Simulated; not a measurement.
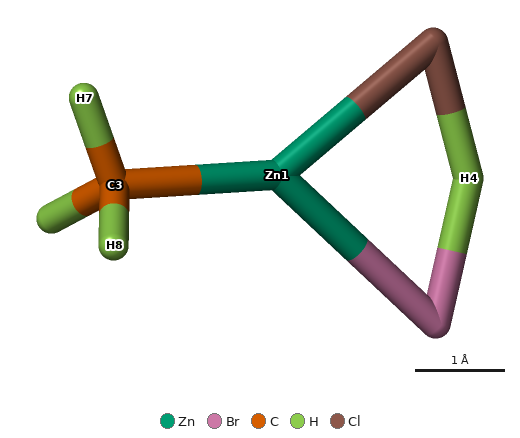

**Figure 1.** The starting structure (stick view, seen at a tilt; atoms are numbered from 1 in the order of the input). Sticks mark near contacts.

**Run report: CH4BrClZn, molecular dynamics (part 1 of 3)**

- system: CH4BrClZn
- method: RHF/def2-SVP

It belongs to a series of runs on one base structure; here: dynamics from the highest image of the converged band. Figures and captions count atoms from 1; the log counts them from 0 in places.

Input file
```yaml
crystal:
  periodic: [false, false, false]
  atoms:
    - { symbol: Zn, position_ang: [-0.028271, 0.119726, -0.353991] }
    - { symbol: Br, position_ang: [0.901353, -1.146869, -2.453148] }
    - { symbol: C, position_ang: [-0.063701, -0.168224, 1.618224] }
    - { symbol: H, position_ang: [0.094038, 0.300198, -2.695965] }
    - { symbol: Cl, position_ang: [-0.693612, 1.578362, -2.116615] }
    - { symbol: H, position_ang: [-0.647363, -1.05808, 1.865073] }
    - { symbol: H, position_ang: [-0.50992, 0.686345, 2.130797] }
    - { symbol: H, position_ang: [0.947475, -0.311356, 2.005527] }
basis:
  gaussian: { orbitals: def2-SVP }
hamiltonian:
  xc: hf
md:
  timestep: 0.5
  n_steps: 200
  ensemble: nve
  temperature: 100.0
  initial_velocities: maxwell_boltzmann
  seed: 9189
```

Machine: 2 threads of Arm Neoverse V2, 24 GiB of memory available, shared host.

Launch command:
```bash
dft run input.yaml --threads 2 --pin off --max-ram 3072MiB --backend cpu --events-out ev --progress --plain --runs-dir out
```

Output
```
Engine: dft, aarch64-unknown-linux-gnu
Functional definition: HF
  exchange = exact_x
  correlation = 0
1197 factors; integrals over basis functions are off by at most 3.8e-4 eV
mean field evaluation 1: about -131952.0275 eV, gradient 2.6e1 eV
mean field evaluation 2: about -131952.2132 eV, gradient 2.6e1 eV
mean field evaluation 4: about -131954.0553 eV, gradient 3.0e0 eV
mean field evaluation 8: about -131954.0782 eV, gradient 1.2e-4 eV
mean field -131954.07820689 eV, -4849.2229324165 hartree, gradient 2.6e-5 eV, S^2 0.000000; 0 other end points of the search recorded, 0 dependent functions left out
the calculation of the forces begins
reference -131954.07820689 eV, -4849.2229324165 hartree; 46, 46 occupied and 69, 69 virtual orbitals, 1197 factors
md step     0: t =     0.00 fs  T =   100.0 K  F+E_penalty+E_count = -131954.07820689 eV  E_kin = 0.077556 eV  conserved = -131954.00065089 eV  (36 SCF iters)
these checks for a lower state are left out or cut short: starts, cluster_reference, orbital_swaps, neighbouring_geometries, increment
1197 factors; integrals over basis functions are off by at most 3.8e-4 eV
mean field evaluation 16: about -131954.0769 eV, gradient 1.3e-2 eV
mean field -131954.07690493 eV, -4849.2228845703 hartree, gradient 8.4e-6 eV, S^2 0.000000; 0 other end points of the search recorded, 0 dependent functions left out
the calculation of the forces begins
reference -131954.07690493 eV, -4849.2228845703 hartree; 46, 46 occupied and 69, 69 virtual orbitals, 1197 factors
md step     1: t =     0.50 fs  T =    98.4 K  F+E_penalty+E_count = -131954.07690493 eV  E_kin = 0.076278 eV  conserved = -131954.00062665 eV  (38 SCF iters)
[... from here on the SCF iterations and repeated set-up lines of each step are left out, up to the last step ...]
md step     2: t =     1.00 fs  T =    94.0 K  F+E_penalty+E_count = -131954.07345215 eV  E_kin = 0.072886 eV  conserved = -131954.00056652 eV  (38 SCF iters)
md step     3: t =     1.50 fs  T =    88.1 K  F+E_penalty+E_count = -131954.06878565 eV  E_kin = 0.068294 eV  conserved = -131954.00049162 eV  (38 SCF iters)
md step     4: t =     2.00 fs  T =    82.1 K  F+E_penalty+E_count = -131954.06407922 eV  E_kin = 0.063653 eV  conserved = -131954.00042573 eV  (39 SCF iters)
md step     5: t =     2.50 fs  T =    77.3 K  F+E_penalty+E_count = -131954.06036779 eV  E_kin = 0.059979 eV  conserved = -131954.00038837 eV  (28 SCF iters)
md step     6: t =     3.00 fs  T =    74.6 K  F+E_penalty+E_count = -131954.05824108 eV  E_kin = 0.057852 eV  conserved = -131954.00038885 eV  (28 SCF iters)
md step     7: t =     3.50 fs  T =    73.8 K  F+E_penalty+E_count = -131954.05769318 eV  E_kin = 0.057268 eV  conserved = -131954.00042470 eV  (28 SCF iters)
md step     8: t =     4.00 fs  T =    74.4 K  F+E_penalty+E_count = -131954.05816222 eV  E_kin = 0.057680 eV  conserved = -131954.00048221 eV  (28 SCF iters)
md step     9: t =     4.50 fs  T =    75.1 K  F+E_penalty+E_count = -131954.05874881 eV  E_kin = 0.058209 eV  conserved = -131954.00054029 eV  (28 SCF iters)
md step    10: t =     5.00 fs  T =    74.8 K  F+E_penalty+E_count = -131954.05855241 eV  E_kin = 0.057977 eV  conserved = -131954.00057577 eV  (39 SCF iters)
md step    11: t =     5.50 fs  T =    72.8 K  F+E_penalty+E_count = -131954.05703106 eV  E_kin = 0.056459 eV  conserved = -131954.00057182 eV  (39 SCF iters)
md step    12: t =     6.00 fs  T =    69.3 K  F+E_penalty+E_count = -131954.05426339 eV  E_kin = 0.053739 eV  conserved = -131954.00052438 eV  (39 SCF iters)
md step    13: t =     6.50 fs  T =    65.2 K  F+E_penalty+E_count = -131954.05100744 eV  E_kin = 0.050562 eV  conserved = -131954.00044551 eV  (39 SCF iters)
md step    14: t =     7.00 fs  T =    62.1 K  F+E_penalty+E_count = -131954.04850466 eV  E_kin = 0.048143 eV  conserved = -131954.00036125 eV  (38 SCF iters)
md step    15: t =     7.50 fs  T =    61.6 K  F+E_penalty+E_count = -131954.04807323 eV  E_kin = 0.047771 eV  conserved = -131954.00030173 eV  (38 SCF iters)
md step    16: t =     8.00 fs  T =    64.9 K  F+E_penalty+E_count = -131954.05064294 eV  E_kin = 0.050355 eV  conserved = -131954.00028803 eV  (38 SCF iters)
md step    17: t =     8.50 fs  T =    72.4 K  F+E_penalty+E_count = -131954.05643386 eV  E_kin = 0.056112 eV  conserved = -131954.00032176 eV  (38 SCF iters)
md step    18: t =     9.00 fs  T =    83.2 K  F+E_penalty+E_count = -131954.06493218 eV  E_kin = 0.064548 eV  conserved = -131954.00038447 eV  (38 SCF iters)
md step    19: t =     9.50 fs  T =    96.4 K  F+E_penalty+E_count = -131954.07517518 eV  E_kin = 0.074729 eV  conserved = -131954.00044623 eV  (38 SCF iters)
md step    20: t =    10.00 fs  T =   110.5 K  F+E_penalty+E_count = -131954.08620899 eV  E_kin = 0.085727 eV  conserved = -131954.00048225 eV  (36 SCF iters)
md step    21: t =    10.50 fs  T =   125.1 K  F+E_penalty+E_count = -131954.09749430 eV  E_kin = 0.097013 eV  conserved = -131954.00048141 eV  (38 SCF iters)
md step    22: t =    11.00 fs  T =   140.1 K  F+E_penalty+E_count = -131954.10908661 eV  E_kin = 0.108634 eV  conserved = -131954.00045304 eV  (38 SCF iters)
md step    23: t =    11.50 fs  T =   156.1 K  F+E_penalty+E_count = -131954.12150660 eV  E_kin = 0.121083 eV  conserved = -131954.00042406 eV  (38 SCF iters)
md step    24: t =    12.00 fs  T =   174.0 K  F+E_penalty+E_count = -131954.13534393 eV  E_kin = 0.134913 eV  conserved = -131954.00043072 eV  (38 SCF iters)
md step    25: t =    12.50 fs  T =   193.7 K  F+E_penalty+E_count = -131954.15072015 eV  E_kin = 0.150212 eV  conserved = -131954.00050811 eV  (38 SCF iters)
md step    26: t =    13.00 fs  T =   214.2 K  F+E_penalty+E_count = -131954.16677604 eV  E_kin = 0.166099 eV  conserved = -131954.00067705 eV  (38 SCF iters)
md step    27: t =    13.50 fs  T =   232.7 K  F+E_penalty+E_count = -131954.18137692 eV  E_kin = 0.180445 eV  conserved = -131954.00093220 eV  (38 SCF iters)
md step    28: t =    14.00 fs  T =   245.0 K  F+E_penalty+E_count = -131954.19123849 eV  E_kin = 0.190012 eV  conserved = -131954.00122636 eV  (37 SCF iters)
md step    29: t =    14.50 fs  T =   246.6 K  F+E_penalty+E_count = -131954.19268094 eV  E_kin = 0.191218 eV  conserved = -131954.00146289 eV  (38 SCF iters)
md step    30: t =    15.00 fs  T =   234.1 K  F+E_penalty+E_count = -131954.18309510 eV  E_kin = 0.181585 eV  conserved = -131954.00150981 eV  (38 SCF iters)
md step    31: t =    15.50 fs  T =   208.4 K  F+E_penalty+E_count = -131954.16285630 eV  E_kin = 0.161599 eV  conserved = -131954.00125697 eV  (38 SCF iters)
md step    32: t =    16.00 fs  T =   175.5 K  F+E_penalty+E_count = -131954.13681492 eV  E_kin = 0.136107 eV  conserved = -131954.00070839 eV  (37 SCF iters)
md step    33: t =    16.50 fs  T =   147.0 K  F+E_penalty+E_count = -131954.11402453 eV  E_kin = 0.113974 eV  conserved = -131954.00005082 eV  (38 SCF iters)
md step    34: t =    17.00 fs  T =   135.7 K  F+E_penalty+E_count = -131954.10480990 eV  E_kin = 0.105206 eV  conserved = -131953.99960371 eV  (37 SCF iters)
md step    35: t =    17.50 fs  T =   150.1 K  F+E_penalty+E_count = -131954.11603435 eV  E_kin = 0.116410 eV  conserved = -131953.99962408 eV  (38 SCF iters)
md step    36: t =    18.00 fs  T =   189.9 K  F+E_penalty+E_count = -131954.14736789 eV  E_kin = 0.147249 eV  conserved = -131954.00011857 eV  (38 SCF iters)
md step    37: t =    18.50 fs  T =   245.4 K  F+E_penalty+E_count = -131954.19120214 eV  E_kin = 0.190358 eV  conserved = -131954.00084372 eV  (37 SCF iters)
md step    38: t =    19.00 fs  T =   302.7 K  F+E_penalty+E_count = -131954.23621295 eV  E_kin = 0.234724 eV  conserved = -131954.00148895 eV  (37 SCF iters)
md step    39: t =    19.50 fs  T =   348.3 K  F+E_penalty+E_count = -131954.27200754 eV  E_kin = 0.270151 eV  conserved = -131954.00185636 eV  (38 SCF iters)
md step    40: t =    20.00 fs  T =   374.3 K  F+E_penalty+E_count = -131954.29223363 eV  E_kin = 0.290321 eV  conserved = -131954.00191287 eV  (34 SCF iters)
md step    41: t =    20.50 fs  T =   378.5 K  F+E_penalty+E_count = -131954.29530737 eV  E_kin = 0.293579 eV  conserved = -131954.00172883 eV  (38 SCF iters)
md step    42: t =    21.00 fs  T =   363.7 K  F+E_penalty+E_count = -131954.28349165 eV  E_kin = 0.282084 eV  conserved = -131954.00140812 eV  (38 SCF iters)
md step    43: t =    21.50 fs  T =   335.7 K  F+E_penalty+E_count = -131954.26138160 eV  E_kin = 0.260341 eV  conserved = -131954.00104039 eV  (38 SCF iters)
md step    44: t =    22.00 fs  T =   301.5 K  F+E_penalty+E_count = -131954.23450855 eV  E_kin = 0.233820 eV  conserved = -131954.00068893 eV  (37 SCF iters)
md step    45: t =    22.50 fs  T =   268.1 K  F+E_penalty+E_count = -131954.20830776 eV  E_kin = 0.207916 eV  conserved = -131954.00039175 eV  (38 SCF iters)
md step    46: t =    23.00 fs  T =   241.5 K  F+E_penalty+E_count = -131954.18745894 eV  E_kin = 0.187290 eV  conserved = -131954.00016855 eV  (38 SCF iters)
md step    47: t =    23.50 fs  T =   226.3 K  F+E_penalty+E_count = -131954.17551932 eV  E_kin = 0.175492 eV  conserved = -131954.00002686 eV  (38 SCF iters)
md step    48: t =    24.00 fs  T =   225.4 K  F+E_penalty+E_count = -131954.17476047 eV  E_kin = 0.174792 eV  conserved = -131953.99996849 eV  (38 SCF iters)
md step    49: t =    24.50 fs  T =   240.0 K  F+E_penalty+E_count = -131954.18611893 eV  E_kin = 0.186124 eV  conserved = -131953.99999465 eV  (38 SCF iters)
md step    50: t =    25.00 fs  T =   269.6 K  F+E_penalty+E_count = -131954.20917654 eV  E_kin = 0.209065 eV  conserved = -131954.00011153 eV  (38 SCF iters)
md step    51: t =    25.50 fs  T =   311.7 K  F+E_penalty+E_count = -131954.24209302 eV  E_kin = 0.241760 eV  conserved = -131954.00033285 eV  (38 SCF iters)
md step    52: t =    26.00 fs  T =   362.0 K  F+E_penalty+E_count = -131954.28145143 eV  E_kin = 0.280774 eV  conserved = -131954.00067730 eV  (37 SCF iters)
md step    53: t =    26.50 fs  T =   413.8 K  F+E_penalty+E_count = -131954.32206316 eV  E_kin = 0.320909 eV  conserved = -131954.00115460 eV  (37 SCF iters)
md step    54: t =    27.00 fs  T =   458.0 K  F+E_penalty+E_count = -131954.35695225 eV  E_kin = 0.355218 eV  conserved = -131954.00173422 eV  (38 SCF iters)
md step    55: t =    27.50 fs  T =   484.4 K  F+E_penalty+E_count = -131954.37798815 eV  E_kin = 0.375689 eV  conserved = -131954.00229945 eV  (38 SCF iters)
md step    56: t =    28.00 fs  T =   483.8 K  F+E_penalty+E_count = -131954.37781418 eV  E_kin = 0.375199 eV  conserved = -131954.00261538 eV  (38 SCF iters)
md step    57: t =    28.50 fs  T =   452.6 K  F+E_penalty+E_count = -131954.35341976 eV  E_kin = 0.351039 eV  conserved = -131954.00238073 eV  (37 SCF iters)
md step    58: t =    29.00 fs  T =   398.3 K  F+E_penalty+E_count = -131954.31038320 eV  E_kin = 0.308942 eV  conserved = -131954.00144105 eV  (37 SCF iters)
md step    59: t =    29.50 fs  T =   341.1 K  F+E_penalty+E_count = -131954.26459877 eV  E_kin = 0.264520 eV  conserved = -131954.00007927 eV  (35 SCF iters)
md step    60: t =    30.00 fs  T =   307.4 K  F+E_penalty+E_count = -131954.23749204 eV  E_kin = 0.238440 eV  conserved = -131953.99905209 eV  (38 SCF iters)
md step    61: t =    30.50 fs  T =   316.7 K  F+E_penalty+E_count = -131954.24470941 eV  E_kin = 0.245628 eV  conserved = -131953.99908106 eV  (37 SCF iters)
md step    62: t =    31.00 fs  T =   368.2 K  F+E_penalty+E_count = -131954.28575814 eV  E_kin = 0.285580 eV  conserved = -131954.00017781 eV  (38 SCF iters)
md step    63: t =    31.50 fs  T =   441.3 K  F+E_penalty+E_count = -131954.34388095 eV  E_kin = 0.342260 eV  conserved = -131954.00162140 eV  (38 SCF iters)
md step    64: t =    32.00 fs  T =   507.8 K  F+E_penalty+E_count = -131954.39647675 eV  E_kin = 0.393858 eV  conserved = -131954.00261859 eV  (37 SCF iters)
md step    65: t =    32.50 fs  T =   546.8 K  F+E_penalty+E_count = -131954.42695958 eV  E_kin = 0.424110 eV  conserved = -131954.00284935 eV  (37 SCF iters)
md step    66: t =    33.00 fs  T =   551.4 K  F+E_penalty+E_count = -131954.43008995 eV  E_kin = 0.427628 eV  conserved = -131954.00246190 eV  (37 SCF iters)
md step    67: t =    33.50 fs  T =   526.8 K  F+E_penalty+E_count = -131954.41033208 eV  E_kin = 0.408551 eV  conserved = -131954.00178126 eV  (38 SCF iters)
md step    68: t =    34.00 fs  T =   485.0 K  F+E_penalty+E_count = -131954.37721806 eV  E_kin = 0.376140 eV  conserved = -131954.00107826 eV  (38 SCF iters)
md step    69: t =    34.50 fs  T =   439.3 K  F+E_penalty+E_count = -131954.34117552 eV  E_kin = 0.340675 eV  conserved = -131954.00050099 eV  (37 SCF iters)
md step    70: t =    35.00 fs  T =   401.0 K  F+E_penalty+E_count = -131954.31106799 eV  E_kin = 0.310970 eV  conserved = -131954.00009788 eV  (37 SCF iters)
md step    71: t =    35.50 fs  T =   378.3 K  F+E_penalty+E_count = -131954.29324312 eV  E_kin = 0.293378 eV  conserved = -131953.99986538 eV  (37 SCF iters)
md step    72: t =    36.00 fs  T =   376.0 K  F+E_penalty+E_count = -131954.29143006 eV  E_kin = 0.291643 eV  conserved = -131953.99978693 eV  (27 SCF iters)
md step    73: t =    36.50 fs  T =   395.9 K  F+E_penalty+E_count = -131954.30690256 eV  E_kin = 0.307046 eV  conserved = -131953.99985681 eV  (27 SCF iters)
md step    74: t =    37.00 fs  T =   436.4 K  F+E_penalty+E_count = -131954.33853885 eV  E_kin = 0.338449 eV  conserved = -131954.00008951 eV  (37 SCF iters)
md step    75: t =    37.50 fs  T =   492.7 K  F+E_penalty+E_count = -131954.38263391 eV  E_kin = 0.382120 eV  conserved = -131954.00051348 eV  (38 SCF iters)
md step    76: t =    38.00 fs  T =   556.3 K  F+E_penalty+E_count = -131954.43257146 eV  E_kin = 0.431428 eV  conserved = -131954.00114393 eV  (37 SCF iters)
md step    77: t =    38.50 fs  T =   614.8 K  F+E_penalty+E_count = -131954.47878307 eV  E_kin = 0.476852 eV  conserved = -131954.00193125 eV  (37 SCF iters)
md step    78: t =    39.00 fs  T =   653.8 K  F+E_penalty+E_count = -131954.50976738 eV  E_kin = 0.507071 eV  conserved = -131954.00269594 eV  (38 SCF iters)
md step    79: t =    39.50 fs  T =   660.1 K  F+E_penalty+E_count = -131954.51506791 eV  E_kin = 0.511970 eV  conserved = -131954.00309833 eV  (35 SCF iters)
md step    80: t =    40.00 fs  T =   628.9 K  F+E_penalty+E_count = -131954.49045593 eV  E_kin = 0.487712 eV  conserved = -131954.00274398 eV  (37 SCF iters)
md step    81: t =    40.50 fs  T =   569.9 K  F+E_penalty+E_count = -131954.44350418 eV  E_kin = 0.442010 eV  conserved = -131954.00149405 eV  (38 SCF iters)
md step    82: t =    41.00 fs  T =   509.4 K  F+E_penalty+E_count = -131954.39489043 eV  E_kin = 0.395063 eV  conserved = -131953.99982782 eV  (37 SCF iters)
md step    83: t =    41.50 fs  T =   479.4 K  F+E_penalty+E_count = -131954.37059568 eV  E_kin = 0.371834 eV  conserved = -131953.99876141 eV  (37 SCF iters)
md step    84: t =    42.00 fs  T =   500.0 K  F+E_penalty+E_count = -131954.38684300 eV  E_kin = 0.387780 eV  conserved = -131953.99906286 eV  (37 SCF iters)
md step    85: t =    42.50 fs  T =   565.5 K  F+E_penalty+E_count = -131954.43906481 eV  E_kin = 0.438565 eV  conserved = -131954.00050004 eV  (37 SCF iters)
md step    86: t =    43.00 fs  T =   648.7 K  F+E_penalty+E_count = -131954.50520579 eV  E_kin = 0.503118 eV  conserved = -131954.00208742 eV  (37 SCF iters)
md step    87: t =    43.50 fs  T =   718.2 K  F+E_penalty+E_count = -131954.56002358 eV  E_kin = 0.557032 eV  conserved = -131954.00299132 eV  (38 SCF iters)
md step    88: t =    44.00 fs  T =   754.0 K  F+E_penalty+E_count = -131954.58779903 eV  E_kin = 0.584777 eV  conserved = -131954.00302223 eV  (38 SCF iters)
md step    89: t =    44.50 fs  T =   752.4 K  F+E_penalty+E_count = -131954.58597543 eV  E_kin = 0.583519 eV  conserved = -131954.00245650 eV  (37 SCF iters)
md step    90: t =    45.00 fs  T =   722.0 K  F+E_penalty+E_count = -131954.56163465 eV  E_kin = 0.559967 eV  conserved = -131954.00166794 eV  (37 SCF iters)
md step    91: t =    45.50 fs  T =   677.1 K  F+E_penalty+E_count = -131954.52601895 eV  E_kin = 0.525101 eV  conserved = -131954.00091828 eV  (38 SCF iters)
md step    92: t =    46.00 fs  T =   631.9 K  F+E_penalty+E_count = -131954.49038660 eV  E_kin = 0.490057 eV  conserved = -131954.00032915 eV  (38 SCF iters)
md step    93: t =    46.50 fs  T =   598.2 K  F+E_penalty+E_count = -131954.46388234 eV  E_kin = 0.463951 eV  conserved = -131953.99993118 eV  (38 SCF iters)
md step    94: t =    47.00 fs  T =   584.2 K  F+E_penalty+E_count = -131954.45282439 eV  E_kin = 0.453104 eV  conserved = -131953.99971992 eV  (28 SCF iters)
md step    95: t =    47.50 fs  T =   594.3 K  F+E_penalty+E_count = -131954.46060449 eV  E_kin = 0.460911 eV  conserved = -131953.99969360 eV  (28 SCF iters)
md step    96: t =    48.00 fs  T =   628.9 K  F+E_penalty+E_count = -131954.48763258 eV  E_kin = 0.487764 eV  conserved = -131953.99986872 eV  (27 SCF iters)
md step    97: t =    48.50 fs  T =   684.4 K  F+E_penalty+E_count = -131954.53108598 eV  E_kin = 0.530812 eV  conserved = -131954.00027409 eV  (38 SCF iters)
md step    98: t =    49.00 fs  T =   752.5 K  F+E_penalty+E_count = -131954.58455405 eV  E_kin = 0.583629 eV  conserved = -131954.00092485 eV  (38 SCF iters)
md step    99: t =    49.50 fs  T =   820.3 K  F+E_penalty+E_count = -131954.63799197 eV  E_kin = 0.636218 eV  conserved = -131954.00177426 eV  (35 SCF iters)
md step   100: t =    50.00 fs  T =   871.7 K  F+E_penalty+E_count = -131954.67870325 eV  E_kin = 0.676049 eV  conserved = -131954.00265394 eV  (37 SCF iters)
md step   101: t =    50.50 fs  T =   890.9 K  F+E_penalty+E_count = -131954.69419463 eV  E_kin = 0.690960 eV  conserved = -131954.00323464 eV  (37 SCF iters)
md step   102: t =    51.00 fs  T =   869.3 K  F+E_penalty+E_count = -131954.67730260 eV  E_kin = 0.674206 eV  conserved = -131954.00309624 eV  (38 SCF iters)
md step   103: t =    51.50 fs  T =   812.7 K  F+E_penalty+E_count = -131954.63230273 eV  E_kin = 0.630311 eV  conserved = -131954.00199216 eV  (38 SCF iters)
md step   104: t =    52.00 fs  T =   744.8 K  F+E_penalty+E_count = -131954.57788695 eV  E_kin = 0.577641 eV  conserved = -131954.00024626 eV  (38 SCF iters)
md step   105: t =    52.50 fs  T =   699.7 K  F+E_penalty+E_count = -131954.54152890 eV  E_kin = 0.542690 eV  conserved = -131953.99883906 eV  (37 SCF iters)
md step   106: t =    53.00 fs  T =   704.0 K  F+E_penalty+E_count = -131954.54472765 eV  E_kin = 0.545980 eV  conserved = -131953.99874759 eV  (26 SCF iters)
```

Time and hardware: the run behind this (8 atoms in its input) took 5.5 min of wall time on 2 threads of Arm Neoverse V2. The machine was shared with other jobs. The program was a development build.
